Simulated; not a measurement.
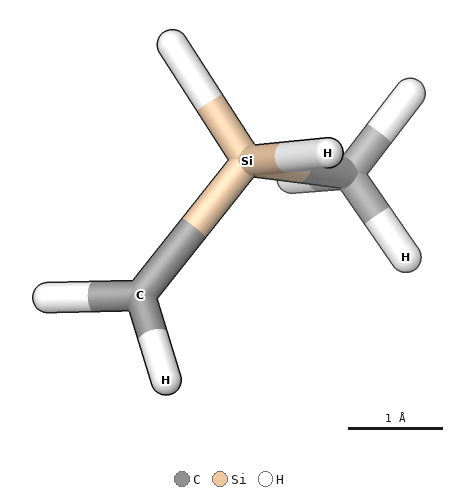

Fig. 1: The structure as given in the input (stick view, seen at a tilt). Bond lengths as drawn: C–H 1.08 to 1.09 Å, C–Si 1.85 to 1.88 Å and H–Si 1.48 Å.

Molecular dynamics of C2H7Si (part 1 of 2)

- system: C2H7Si, multiplicity 2
- method: UKS BHLYP-D4/6-31G*

It belongs to a series of runs on one base structure; here: dynamics from the start.

What the program printed:
```
Engine: dft, aarch64-unknown-linux-gnu
Functional definition: BHLYP
  parameter a = 0.5
  exchange = (1 - a)*b88_x + a*exact_x
  correlation = lyp_c
739 factors; integrals over basis functions are off by at most 6.3e-4 eV
mean field evaluation 1: about -10059.4849 eV, gradient 2.5e1 eV
mean field evaluation 2: about -10060.7260 eV, gradient 1.9e1 eV
mean field evaluation 4: about -10062.4910 eV, gradient 6.2e-1 eV
mean field evaluation 8: about -10062.5169 eV, gradient 1.6e-2 eV
mean field evaluation 16: about -10062.5169 eV, gradient 8.7e-5 eV
mean field -10062.51686415 eV, -369.7906741387 hartree, gradient 8.7e-5 eV, S^2 0.754683; 0 other end points of the search recorded, 0 dependent functions left out
the calculation of the forces begins
reference -10062.51699903 eV, -369.7906790953 hartree; 17, 16 occupied and 46, 47 virtual orbitals, 739 factors
md step     0: t =     0.00 fs  T =   900.0 K  F+E_penalty+E_count = -10062.70520961 eV  E_kin = 1.163340 eV  (26 SCF iters)
these checks for a lower state are left out or cut short: starts, cluster_reference, orbital_swaps, neighbouring_geometries, increment
739 factors; integrals over basis functions are off by at most 6.5e-4 eV
mean field -10062.47990109 eV, -369.7893157711 hartree, gradient 2.2e-5 eV, S^2 0.754758; 0 other end points of the search recorded, 0 dependent functions left out
the calculation of the forces begins
reference -10062.48003630 eV, -369.7893207401 hartree; 17, 16 occupied and 46, 47 virtual orbitals, 739 factors
md step     1: t =     1.00 fs  T =   911.3 K  F+E_penalty+E_count = -10062.66841817 eV  E_kin = 1.177956 eV  (31 SCF iters, 3 dispersion substeps)
[... from here on the SCF iterations and repeated set-up lines of each step are left out, up to the last step ...]
md step     2: t =     2.00 fs  T =   766.3 K  F+E_penalty+E_count = -10062.58214328 eV  E_kin = 0.990565 eV  (32 SCF iters, 3 dispersion substeps)
md step     3: t =     3.00 fs  T =   843.8 K  F+E_penalty+E_count = -10062.48425048 eV  E_kin = 1.090641 eV  (32 SCF iters, 3 dispersion substeps)
md step     4: t =     4.00 fs  T =   669.8 K  F+E_penalty+E_count = -10062.40144864 eV  E_kin = 0.865811 eV  (31 SCF iters, 3 dispersion substeps)
md step     5: t =     5.00 fs  T =   730.1 K  F+E_penalty+E_count = -10062.35087514 eV  E_kin = 0.943764 eV  (32 SCF iters, 3 dispersion substeps)
md step     6: t =     6.00 fs  T =   846.6 K  F+E_penalty+E_count = -10062.29662770 eV  E_kin = 1.094289 eV  (32 SCF iters, 3 dispersion substeps)
md step     7: t =     7.00 fs  T =   773.0 K  F+E_penalty+E_count = -10062.20019872 eV  E_kin = 0.999144 eV  (32 SCF iters, 3 dispersion substeps)
md step     8: t =     8.00 fs  T =   618.7 K  F+E_penalty+E_count = -10062.08510165 eV  E_kin = 0.799756 eV  (32 SCF iters, 3 dispersion substeps)
md step     9: t =     9.00 fs  T =   583.5 K  F+E_penalty+E_count = -10062.00478756 eV  E_kin = 0.754241 eV  (32 SCF iters, 3 dispersion substeps)
md step    10: t =    10.00 fs  T =   712.0 K  F+E_penalty+E_count = -10061.95724973 eV  E_kin = 0.920306 eV  (32 SCF iters, 3 dispersion substeps)
md step    11: t =    11.00 fs  T =   642.4 K  F+E_penalty+E_count = -10061.90392145 eV  E_kin = 0.830403 eV  (32 SCF iters, 3 dispersion substeps)
md step    12: t =    12.00 fs  T =   540.2 K  F+E_penalty+E_count = -10061.83909409 eV  E_kin = 0.698322 eV  (31 SCF iters, 3 dispersion substeps)
md step    13: t =    13.00 fs  T =   688.3 K  F+E_penalty+E_count = -10061.76723930 eV  E_kin = 0.889747 eV  (32 SCF iters, 3 dispersion substeps)
md step    14: t =    14.00 fs  T =   677.7 K  F+E_penalty+E_count = -10061.68516813 eV  E_kin = 0.875931 eV  (32 SCF iters, 3 dispersion substeps)
md step    15: t =    15.00 fs  T =   691.3 K  F+E_penalty+E_count = -10061.59875364 eV  E_kin = 0.893540 eV  (32 SCF iters, 3 dispersion substeps)
md step    16: t =    16.00 fs  T =   708.9 K  F+E_penalty+E_count = -10061.50448675 eV  E_kin = 0.916333 eV  (28 SCF iters, 3 dispersion substeps)
md step    17: t =    17.00 fs  T =   583.9 K  F+E_penalty+E_count = -10061.41034741 eV  E_kin = 0.754750 eV  (31 SCF iters, 3 dispersion substeps)
md step    18: t =    18.00 fs  T =   626.5 K  F+E_penalty+E_count = -10061.39474181 eV  E_kin = 0.809753 eV  (31 SCF iters, 3 dispersion substeps)
md step    19: t =    19.00 fs  T =   733.0 K  F+E_penalty+E_count = -10061.46625722 eV  E_kin = 0.947528 eV  (31 SCF iters, 3 dispersion substeps)
md step    20: t =    20.00 fs  T =   727.8 K  F+E_penalty+E_count = -10061.55463335 eV  E_kin = 0.940715 eV  (32 SCF iters, 3 dispersion substeps)
md step    21: t =    21.00 fs  T =   819.0 K  F+E_penalty+E_count = -10061.60512354 eV  E_kin = 1.058666 eV  (32 SCF iters, 3 dispersion substeps)
md step    22: t =    22.00 fs  T =   963.4 K  F+E_penalty+E_count = -10061.61677388 eV  E_kin = 1.245229 eV  (32 SCF iters, 3 dispersion substeps)
md step    23: t =    23.00 fs  T =  1032.4 K  F+E_penalty+E_count = -10061.64542853 eV  E_kin = 1.334482 eV  (31 SCF iters, 3 dispersion substeps)
md step    24: t =    24.00 fs  T =  1188.9 K  F+E_penalty+E_count = -10061.69085350 eV  E_kin = 1.536800 eV  (31 SCF iters, 3 dispersion substeps)
md step    25: t =    25.00 fs  T =  1202.8 K  F+E_penalty+E_count = -10061.72452629 eV  E_kin = 1.554800 eV  (32 SCF iters, 3 dispersion substeps)
md step    26: t =    26.00 fs  T =  1382.5 K  F+E_penalty+E_count = -10061.75008536 eV  E_kin = 1.786993 eV  (32 SCF iters, 3 dispersion substeps)
md step    27: t =    27.00 fs  T =  1310.2 K  F+E_penalty+E_count = -10061.75001927 eV  E_kin = 1.693628 eV  (32 SCF iters, 3 dispersion substeps)
md step    28: t =    28.00 fs  T =  1242.0 K  F+E_penalty+E_count = -10061.74773523 eV  E_kin = 1.605416 eV  (33 SCF iters, 3 dispersion substeps)
md step    29: t =    29.00 fs  T =  1195.2 K  F+E_penalty+E_count = -10061.78799274 eV  E_kin = 1.544891 eV  (32 SCF iters, 3 dispersion substeps)
md step    30: t =    30.00 fs  T =  1237.8 K  F+E_penalty+E_count = -10061.85243128 eV  E_kin = 1.599955 eV  (31 SCF iters, 3 dispersion substeps)
md step    31: t =    31.00 fs  T =  1114.0 K  F+E_penalty+E_count = -10061.87284081 eV  E_kin = 1.439912 eV  (32 SCF iters, 3 dispersion substeps)
md step    32: t =    32.00 fs  T =  1078.5 K  F+E_penalty+E_count = -10061.87142631 eV  E_kin = 1.394032 eV  (32 SCF iters, 3 dispersion substeps)
md step    33: t =    33.00 fs  T =   904.9 K  F+E_penalty+E_count = -10061.93451064 eV  E_kin = 1.169657 eV  (32 SCF iters, 3 dispersion substeps)
md step    34: t =    34.00 fs  T =  1004.3 K  F+E_penalty+E_count = -10062.04431508 eV  E_kin = 1.298151 eV  (27 SCF iters, 3 dispersion substeps)
md step    35: t =    35.00 fs  T =   962.8 K  F+E_penalty+E_count = -10062.08861951 eV  E_kin = 1.244463 eV  (32 SCF iters, 3 dispersion substeps)
md step    36: t =    36.00 fs  T =   925.3 K  F+E_penalty+E_count = -10062.07128444 eV  E_kin = 1.196037 eV  (32 SCF iters, 3 dispersion substeps)
md step    37: t =    37.00 fs  T =  1090.5 K  F+E_penalty+E_count = -10061.98721365 eV  E_kin = 1.409638 eV  (31 SCF iters, 3 dispersion substeps)
md step    38: t =    38.00 fs  T =   956.9 K  F+E_penalty+E_count = -10061.87170985 eV  E_kin = 1.236917 eV  (32 SCF iters, 3 dispersion substeps)
md step    39: t =    39.00 fs  T =   887.6 K  F+E_penalty+E_count = -10061.77178216 eV  E_kin = 1.147313 eV  (32 SCF iters, 3 dispersion substeps)
md step    40: t =    40.00 fs  T =   938.9 K  F+E_penalty+E_count = -10061.73399849 eV  E_kin = 1.213585 eV  (32 SCF iters, 3 dispersion substeps)
md step    41: t =    41.00 fs  T =  1054.3 K  F+E_penalty+E_count = -10061.77259674 eV  E_kin = 1.362830 eV  (31 SCF iters, 3 dispersion substeps)
md step    42: t =    42.00 fs  T =  1332.0 K  F+E_penalty+E_count = -10061.84781942 eV  E_kin = 1.721756 eV  (32 SCF iters, 3 dispersion substeps)
md step    43: t =    43.00 fs  T =  1208.2 K  F+E_penalty+E_count = -10061.85963803 eV  E_kin = 1.561699 eV  (31 SCF iters, 3 dispersion substeps)
md step    44: t =    44.00 fs  T =  1057.0 K  F+E_penalty+E_count = -10061.75222176 eV  E_kin = 1.366321 eV  (31 SCF iters, 3 dispersion substeps)
md step    45: t =    45.00 fs  T =   854.0 K  F+E_penalty+E_count = -10061.57718483 eV  E_kin = 1.103923 eV  (31 SCF iters, 3 dispersion substeps)
md step    46: t =    46.00 fs  T =   658.7 K  F+E_penalty+E_count = -10061.46097164 eV  E_kin = 0.851404 eV  (32 SCF iters, 3 dispersion substeps)
md step    47: t =    47.00 fs  T =   865.8 K  F+E_penalty+E_count = -10061.46715328 eV  E_kin = 1.119175 eV  (33 SCF iters, 3 dispersion substeps)
md step    48: t =    48.00 fs  T =   964.3 K  F+E_penalty+E_count = -10061.55672048 eV  E_kin = 1.246492 eV  (32 SCF iters, 3 dispersion substeps)
md step    49: t =    49.00 fs  T =   730.0 K  F+E_penalty+E_count = -10061.61359269 eV  E_kin = 0.943652 eV  (32 SCF iters, 3 dispersion substeps)
md step    50: t =    50.00 fs  T =   550.4 K  F+E_penalty+E_count = -10061.61204047 eV  E_kin = 0.711483 eV  (32 SCF iters, 3 dispersion substeps)
md step    51: t =    51.00 fs  T =   713.2 K  F+E_penalty+E_count = -10061.62679507 eV  E_kin = 0.921894 eV  (30 SCF iters, 3 dispersion substeps)
md step    52: t =    52.00 fs  T =   781.3 K  F+E_penalty+E_count = -10061.67887320 eV  E_kin = 1.009876 eV  (33 SCF iters, 3 dispersion substeps)
md step    53: t =    53.00 fs  T =   770.8 K  F+E_penalty+E_count = -10061.71696816 eV  E_kin = 0.996296 eV  (32 SCF iters, 3 dispersion substeps)
md step    54: t =    54.00 fs  T =   789.3 K  F+E_penalty+E_count = -10061.70034628 eV  E_kin = 1.020310 eV  (32 SCF iters, 3 dispersion substeps)
md step    55: t =    55.00 fs  T =   825.1 K  F+E_penalty+E_count = -10061.64451129 eV  E_kin = 1.066492 eV  (32 SCF iters, 3 dispersion substeps)
md step    56: t =    56.00 fs  T =   861.9 K  F+E_penalty+E_count = -10061.59728473 eV  E_kin = 1.114152 eV  (31 SCF iters, 3 dispersion substeps)
md step    57: t =    57.00 fs  T =  1049.4 K  F+E_penalty+E_count = -10061.68292430 eV  E_kin = 1.356435 eV  (32 SCF iters, 3 dispersion substeps)
md step    58: t =    58.00 fs  T =   928.4 K  F+E_penalty+E_count = -10061.85936613 eV  E_kin = 1.200080 eV  (32 SCF iters, 3 dispersion substeps)
md step    59: t =    59.00 fs  T =  1094.2 K  F+E_penalty+E_count = -10061.90720860 eV  E_kin = 1.414380 eV  (32 SCF iters, 3 dispersion substeps)
md step    60: t =    60.00 fs  T =   980.0 K  F+E_penalty+E_count = -10061.73691701 eV  E_kin = 1.266715 eV  (31 SCF iters, 3 dispersion substeps)
md step    61: t =    61.00 fs  T =  1019.9 K  F+E_penalty+E_count = -10061.53010589 eV  E_kin = 1.318270 eV  (31 SCF iters, 3 dispersion substeps)
md step    62: t =    62.00 fs  T =  1061.7 K  F+E_penalty+E_count = -10061.41461825 eV  E_kin = 1.372321 eV  (32 SCF iters, 3 dispersion substeps)
md step    63: t =    63.00 fs  T =  1039.4 K  F+E_penalty+E_count = -10061.36732695 eV  E_kin = 1.343522 eV  (32 SCF iters, 3 dispersion substeps)
md step    64: t =    64.00 fs  T =  1328.4 K  F+E_penalty+E_count = -10061.37410678 eV  E_kin = 1.717035 eV  (32 SCF iters, 3 dispersion substeps)
md step    65: t =    65.00 fs  T =  1233.0 K  F+E_penalty+E_count = -10061.33961437 eV  E_kin = 1.593817 eV  (33 SCF iters, 3 dispersion substeps)
md step    66: t =    66.00 fs  T =  1335.8 K  F+E_penalty+E_count = -10061.28121208 eV  E_kin = 1.726684 eV  (31 SCF iters, 3 dispersion substeps)
md step    67: t =    67.00 fs  T =  1228.6 K  F+E_penalty+E_count = -10061.21736925 eV  E_kin = 1.588151 eV  (32 SCF iters, 3 dispersion substeps)
md step    68: t =    68.00 fs  T =  1102.2 K  F+E_penalty+E_count = -10061.19053112 eV  E_kin = 1.424726 eV  (32 SCF iters, 3 dispersion substeps)
md step    69: t =    69.00 fs  T =  1184.2 K  F+E_penalty+E_count = -10061.16971966 eV  E_kin = 1.530688 eV  (32 SCF iters, 3 dispersion substeps)
md step    70: t =    70.00 fs  T =  1098.1 K  F+E_penalty+E_count = -10061.09231499 eV  E_kin = 1.419349 eV  (28 SCF iters, 3 dispersion substeps)
md step    71: t =    71.00 fs  T =   954.8 K  F+E_penalty+E_count = -10061.03115838 eV  E_kin = 1.234227 eV  (32 SCF iters, 3 dispersion substeps)
md step    72: t =    72.00 fs  T =   870.9 K  F+E_penalty+E_count = -10061.08872446 eV  E_kin = 1.125762 eV  (32 SCF iters, 3 dispersion substeps)
md step    73: t =    73.00 fs  T =  1011.3 K  F+E_penalty+E_count = -10061.26228335 eV  E_kin = 1.307174 eV  (31 SCF iters, 3 dispersion substeps)
md step    74: t =    74.00 fs  T =   974.5 K  F+E_penalty+E_count = -10061.39617818 eV  E_kin = 1.259603 eV  (31 SCF iters, 3 dispersion substeps)
md step    75: t =    75.00 fs  T =  1062.6 K  F+E_penalty+E_count = -10061.43514750 eV  E_kin = 1.373488 eV  (32 SCF iters, 3 dispersion substeps)
md step    76: t =    76.00 fs  T =   953.1 K  F+E_penalty+E_count = -10061.41271181 eV  E_kin = 1.231984 eV  (30 SCF iters, 3 dispersion substeps)
md step    77: t =    77.00 fs  T =   900.2 K  F+E_penalty+E_count = -10061.37902002 eV  E_kin = 1.163569 eV  (31 SCF iters, 3 dispersion substeps)
md step    78: t =    78.00 fs  T =   980.7 K  F+E_penalty+E_count = -10061.37567052 eV  E_kin = 1.267628 eV  (31 SCF iters, 3 dispersion substeps)
md step    79: t =    79.00 fs  T =   900.3 K  F+E_penalty+E_count = -10061.38284652 eV  E_kin = 1.163699 eV  (31 SCF iters, 3 dispersion substeps)
md step    80: t =    80.00 fs  T =   909.7 K  F+E_penalty+E_count = -10061.39620929 eV  E_kin = 1.175907 eV  (32 SCF iters, 3 dispersion substeps)
md step    81: t =    81.00 fs  T =   836.4 K  F+E_penalty+E_count = -10061.40765612 eV  E_kin = 1.081118 eV  (31 SCF iters, 3 dispersion substeps)
md step    82: t =    82.00 fs  T =  1003.8 K  F+E_penalty+E_count = -10061.44992605 eV  E_kin = 1.297552 eV  (30 SCF iters, 3 dispersion substeps)
md step    83: t =    83.00 fs  T =   920.0 K  F+E_penalty+E_count = -10061.52551091 eV  E_kin = 1.189189 eV  (31 SCF iters, 3 dispersion substeps)
md step    84: t =    84.00 fs  T =  1071.1 K  F+E_penalty+E_count = -10061.64578048 eV  E_kin = 1.384538 eV  (31 SCF iters, 3 dispersion substeps)
md step    85: t =    85.00 fs  T =  1150.5 K  F+E_penalty+E_count = -10061.76683735 eV  E_kin = 1.487095 eV  (31 SCF iters, 3 dispersion substeps)
md step    86: t =    86.00 fs  T =  1323.9 K  F+E_penalty+E_count = -10061.86972574 eV  E_kin = 1.711257 eV  (32 SCF iters, 3 dispersion substeps)
md step    87: t =    87.00 fs  T =  1327.8 K  F+E_penalty+E_count = -10061.96512642 eV  E_kin = 1.716301 eV  (31 SCF iters, 3 dispersion substeps)
md step    88: t =    88.00 fs  T =  1372.9 K  F+E_penalty+E_count = -10062.06389199 eV  E_kin = 1.774599 eV  (28 SCF iters, 3 dispersion substeps)
md step    89: t =    89.00 fs  T =  1388.3 K  F+E_penalty+E_count = -10062.12588483 eV  E_kin = 1.794477 eV  (30 SCF iters, 3 dispersion substeps)
md step    90: t =    90.00 fs  T =  1286.1 K  F+E_penalty+E_count = -10062.08672739 eV  E_kin = 1.662374 eV  (30 SCF iters, 3 dispersion substeps)
md step    91: t =    91.00 fs  T =  1064.4 K  F+E_penalty+E_count = -10061.95143961 eV  E_kin = 1.375873 eV  (30 SCF iters, 3 dispersion substeps)
md step    92: t =    92.00 fs  T =   781.8 K  F+E_penalty+E_count = -10061.79539995 eV  E_kin = 1.010526 eV  (31 SCF iters, 3 dispersion substeps)
md step    93: t =    93.00 fs  T =   807.4 K  F+E_penalty+E_count = -10061.68735504 eV  E_kin = 1.043654 eV  (31 SCF iters, 3 dispersion substeps)
md step    94: t =    94.00 fs  T =   675.7 K  F+E_penalty+E_count = -10061.63865268 eV  E_kin = 0.873470 eV  (32 SCF iters, 3 dispersion substeps)
md step    95: t =    95.00 fs  T =   568.1 K  F+E_penalty+E_count = -10061.62455903 eV  E_kin = 0.734347 eV  (33 SCF iters, 3 dispersion substeps)
md step    96: t =    96.00 fs  T =   624.5 K  F+E_penalty+E_count = -10061.66275272 eV  E_kin = 0.807282 eV  (33 SCF iters, 3 dispersion substeps)
md step    97: t =    97.00 fs  T =   721.5 K  F+E_penalty+E_count = -10061.73607529 eV  E_kin = 0.932645 eV  (32 SCF iters, 3 dispersion substeps)
md step    98: t =    98.00 fs  T =   768.0 K  F+E_penalty+E_count = -10061.80399702 eV  E_kin = 0.992700 eV  (32 SCF iters, 3 dispersion substeps)
```

Time and hardware: the BHLYP-D4/6-31G* dynamics run behind this (10 atoms in its input) took 5.5 min of wall time on one thread of Arm Neoverse V2, with a peak memory of 0.15 GiB. The command was `dft run input.yaml --threads 1 --pin off --max-ram 2048MiB --backend cpu --events-out ev --progress --plain --runs-dir out`. The host was shared, so the time is rough. The program was a development build.
